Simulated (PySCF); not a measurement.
**OCS (carbonyl sulfide): CCSD(T)/def2-TZVP**

What is the vertical ionisation energy of OCS (carbonyl sulfide) at CCSD(T)/def2-TZVP? The job is set up through a Python script.

The results are computed with PySCF 2.14.0.

1 further run of the same task is left out (set aside as unsound or not needed).

## 1. The structure to begin with

The species is OCS (3 atoms), meant as a singlet with charge 0. As SMILES, `O=C=S`. The shape is that of a PBE0-D4/def2-TZVP optimisation.

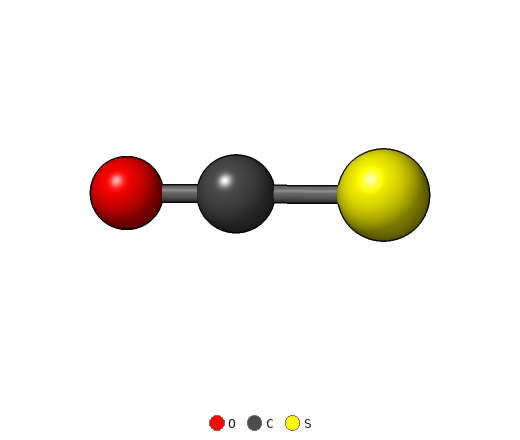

The structure, seen from a chosen angle (oxygen red, carbon dark grey, sulfur yellow).

## 2. The energy at CCSD(T)/def2-TZVP

Contents of input.xyz:

```xyz
3

O      0.921990     0.684410     0.582150
C      0.096740     0.071800     0.061080
S     -1.018720    -0.756210    -0.643230
```

Contents of job.py:

```python
from pyscf import gto, scf, cc

mol = gto.M(
    atom='input.xyz',
    charge=0,
    spin=0,
    max_memory=1860,
    basis='def2-tzvp',
    verbose=4,
)

mf = scf.RHF(mol)
mf.conv_tol = 1e-10
mf.kernel()
if not mf.converged:
    mf = mf.newton().run(mf.mo_coeff, mf.mo_occ)

mycc = cc.CCSD(mf, frozen=7)
mycc.kernel()
e_t = mycc.ccsd_t()
e_tot = mycc.e_tot + e_t
print('E = %.10f Eh' % e_tot)
```

On the command line:

```console
OMP_NUM_THREADS=1 python job.py
```

The log of the run:

```text
PySCF version 2.14.0

[INPUT] num. atoms = 3
[INPUT] num. electrons = 30
[INPUT] charge = 0
[INPUT] spin (= nelec alpha-beta = 2S) = 0
[INPUT] symmetry False subgroup None
[INPUT] Mole.unit = angstrom
[INPUT] Symbol           X                Y                Z      unit          X                Y                Z       unit  Magmom
[INPUT]  1 O      0.921990000000   0.684410000000   0.582150000000 AA    1.742308589588   1.293347456914   1.100104063416 Bohr   0.0
[INPUT]  2 C      0.096740000000   0.071800000000   0.061080000000 AA    0.182812105290   0.135682335744   0.115424471688 Bohr   0.0
[INPUT]  3 S     -1.018720000000  -0.756210000000  -0.643230000000 AA   -1.925101797617  -1.429029792657  -1.215528535104 Bohr   0.0

nuclear repulsion = 79.6549959314454
number of shells = 35
number of NR pGTOs = 155
number of NR cGTOs = 99
basis = def2-tzvp
ecp = {}

******** <class 'pyscf.scf.hf.RHF'> ********
method = RHF
initial guess = minao
damping factor = 0
level_shift factor = 0
DIIS = <class 'pyscf.scf.diis.CDIIS'>
diis_start_cycle = 1
diis_space = 8
diis_damp = 0
SCF conv_tol = 1e-10
SCF conv_tol_grad = None
SCF max_cycles = 50
direct_scf = True
direct_scf_tol = 1e-13
Set gradient conv threshold to 1e-05
Initial guess from minao.
init E= -510.863568379128
  HOMO = -0.342235785463658  LUMO = 0.0565048849971944  gap/eV = 10.85029
cycle= 1 E= -510.24002255465  delta_E= 0.624  |g|= 0.661  |ddm|= 1.72
  HOMO = -0.447637080814919  LUMO = 0.0517887744878386  gap/eV = 13.59007
cycle= 2 E= -510.282565321492  delta_E= -0.0425  |g|= 0.555  |ddm|= 0.571
  HOMO = -0.426185906897282  LUMO = 0.104403536233327  gap/eV = 14.43807
cycle= 3 E= -510.339479704298  delta_E= -0.0569  |g|= 0.0464  |ddm|= 0.25
  HOMO = -0.419681318923641  LUMO = 0.116806241504112  gap/eV = 14.59857
cycle= 4 E= -510.340058723304  delta_E= -0.000579  |g|= 0.0242  |ddm|= 0.0498
  HOMO = -0.41941689395213  LUMO = 0.114660575857825  gap/eV = 14.53299
cycle= 5 E= -510.340206309987  delta_E= -0.000148  |g|= 0.00518  |ddm|= 0.0195
  HOMO = -0.420280770140135  LUMO = 0.114291766170433  gap/eV = 14.54646
cycle= 6 E= -510.340218079619  delta_E= -1.18e-05  |g|= 0.00199  |ddm|= 0.00543
  HOMO = -0.420145910599194  LUMO = 0.114228983680423  gap/eV = 14.54108
cycle= 7 E= -510.340220034441  delta_E= -1.95e-06  |g|= 0.00058  |ddm|= 0.00252
  HOMO = -0.420131795286606  LUMO = 0.11424259834315  gap/eV = 14.54107
cycle= 8 E= -510.340220261884  delta_E= -2.27e-07  |g|= 0.000122  |ddm|= 0.00104
  HOMO = -0.420118122655336  LUMO = 0.114254967192873  gap/eV = 14.54103
cycle= 9 E= -510.340220272225  delta_E= -1.03e-08  |g|= 2.16e-05  |ddm|= 0.000232
  HOMO = -0.420119462286666  LUMO = 0.114251889916234  gap/eV = 14.54099
cycle= 10 E= -510.340220272461  delta_E= -2.36e-10  |g|= 5.44e-06  |ddm|= 3.52e-05
  HOMO = -0.420119670593407  LUMO = 0.114251670303563  gap/eV = 14.54098
cycle= 11 E= -510.340220272474  delta_E= -1.28e-11  |g|= 1.24e-06  |ddm|= 6.63e-06
  HOMO = -0.420119826373859  LUMO = 0.11425156753767  gap/eV = 14.54099
Extra cycle  E= -510.340220272474  delta_E= -7.96e-13  |g|= 5.28e-07  |ddm|= 1.27e-06
converged SCF energy = -510.340220272474

******** <class 'pyscf.cc.ccsd.CCSD'> ********
CC2 = 0
CCSD nocc = 8, nmo = 92
frozen orbitals 7
max_cycle = 50
direct = 0
conv_tol = 1e-07
conv_tol_normt = 1e-05
diis_space = 6
diis_start_cycle = 0
diis_start_energy_diff = 1e+09
Init t2, MP2 energy = -510.88096578956  E_corr(MP2) -0.540745517085903
Init E_corr(CCSD) = -0.540745517086019
cycle = 1  E_corr(CCSD) = -0.522985037963462  dE = 0.0177604791  norm(t1,t2) = 0.0811607
cycle = 2  E_corr(CCSD) = -0.545931332665152  dE = -0.0229462947  norm(t1,t2) = 0.0321093
cycle = 3  E_corr(CCSD) = -0.543052899452378  dE = 0.00287843321  norm(t1,t2) = 0.0185275
cycle = 4  E_corr(CCSD) = -0.544740376273918  dE = -0.00168747682  norm(t1,t2) = 0.00518098
cycle = 5  E_corr(CCSD) = -0.544996115374167  dE = -0.0002557391  norm(t1,t2) = 0.00117143
cycle = 6  E_corr(CCSD) = -0.544905033103089  dE = 9.10822711e-05  norm(t1,t2) = 0.00051715
cycle = 7  E_corr(CCSD) = -0.544851377062045  dE = 5.3656041e-05  norm(t1,t2) = 0.000126348
cycle = 8  E_corr(CCSD) = -0.54486028379526  dE = -8.90673321e-06  norm(t1,t2) = 6.20865e-05
cycle = 9  E_corr(CCSD) = -0.544861487536774  dE = -1.20374151e-06  norm(t1,t2) = 2.22457e-05
cycle = 10  E_corr(CCSD) = -0.544860260883208  dE = 1.22665357e-06  norm(t1,t2) = 7.85932e-06
cycle = 11  E_corr(CCSD) = -0.544860464067596  dE = -2.03184388e-07  norm(t1,t2) = 2.88503e-06
cycle = 12  E_corr(CCSD) = -0.544860282863114  dE = 1.81204483e-07  norm(t1,t2) = 1.1269e-06
cycle = 13  E_corr(CCSD) = -0.544860337073135  dE = -5.42100214e-08  norm(t1,t2) = 2.29145e-07
CCSD converged
E(CCSD) = -510.8850806095475  E_corr = -0.5448603370731351
CCSD(T) correction = -0.0308381403348237
E = -510.9159187499 Eh
```

Wall time 28 s (1 thread of Arm Neoverse V2, shared host); peak memory 0.56 GiB.

## 3. The doublet cation at the same level

Contents of run.py:

```python
from pyscf import gto, cc

mol = gto.M(
    atom='''
O      1.742309     1.293347     1.100104
C      0.182812     0.135682     0.115424
S     -1.925102    -1.429030    -1.215529
''',
    unit='bohr',
    spin=1,
    basis='def2-tzvp',
    charge=1,
    verbose=3,
    max_memory=1860,
)

mf = mol.UHF()
mf.conv_tol = 1e-10
mf.kernel()
if not mf.converged:
    mf = mf.newton().run(mf.mo_coeff, mf.mo_occ)

mycc = cc.CCSD(mf, frozen=7)
mycc.kernel()
e_t = mycc.ccsd_t()
e_tot = mycc.e_tot + e_t
print(f'total energy: {e_tot:.8f} hartree')
```

On the command line:

```console
OMP_NUM_THREADS=1 python run.py
```

The log of the run:

```text
converged SCF energy = -509.968804580293  <S^2> = 0.89561327  2S+1 = 2.1406665
E(UCCSD) = -510.4786419725231  E_corr = -0.5098373922302809
UCCSD(T) correction = -0.0269963833277799
total energy: -510.50563836 hartree
```

Run time: 2.3 min. Hardware: 1 thread of Arm Neoverse V2, shared host; peak memory 3.3 GiB.

## 4. What came out

At CCSD(T)/def2-TZVP, 7 core orbitals frozen:

| quantity | value |
| --- | --- |
| singlet OCS: total energy | -510.91592 Eh |
| singlet OCS: dipole moment (Hartree–Fock density) | 0.73 D |
| singlet OCS: HOMO energy (Hartree–Fock orbitals) | -11.43 eV |
| singlet OCS: LUMO energy (Hartree–Fock orbitals) | 3.11 eV |
| singlet OCS: HOMO–LUMO gap (Hartree–Fock orbitals) | 14.54 eV |
| singlet OCS: correlation energy (7 core orbitals frozen) | -575.7 mEh |
| singlet OCS: (T) correction | -30.84 mEh |
| singlet OCS: T1 diagnostic | 0.019 |
| doublet cation: total energy | -510.50564 Eh |
| doublet cation: HOMO energy (Hartree–Fock orbitals) (highest over α and β) | -19.29 eV |
| doublet cation: LUMO energy (Hartree–Fock orbitals) (lowest over α and β) | -8.83 eV |
| doublet cation: correlation energy (7 core orbitals frozen) | -536.8 mEh |
| doublet cation: (T) correction | -27.00 mEh |
| doublet cation: ⟨S²⟩ of the reference determinant | 0.896 |
| doublet cation: T1 diagnostic | 0.036 |
| vertical ionisation energy (to the doublet cation) | 11.164 eV |

The vertical ionisation energy comes to 11.16 eV (1077 kJ/mol). Mulliken charges (singlet OCS) of the mean-field density run from -0.26 on O1 to +0.36 on C2. The triples (singlet OCS) make up 5.4 % of the correlation energy. ⟨S²⟩ (doublet cation) is 0.90 where a pure doublet has 0.75: the reference is spin-contaminated. Mulliken charges (doublet cation) of the mean-field density run from +0.04 on O1 to +0.52 on S3; they depend strongly on the basis. The triples (doublet cation) make up 5.0 % of the correlation energy.
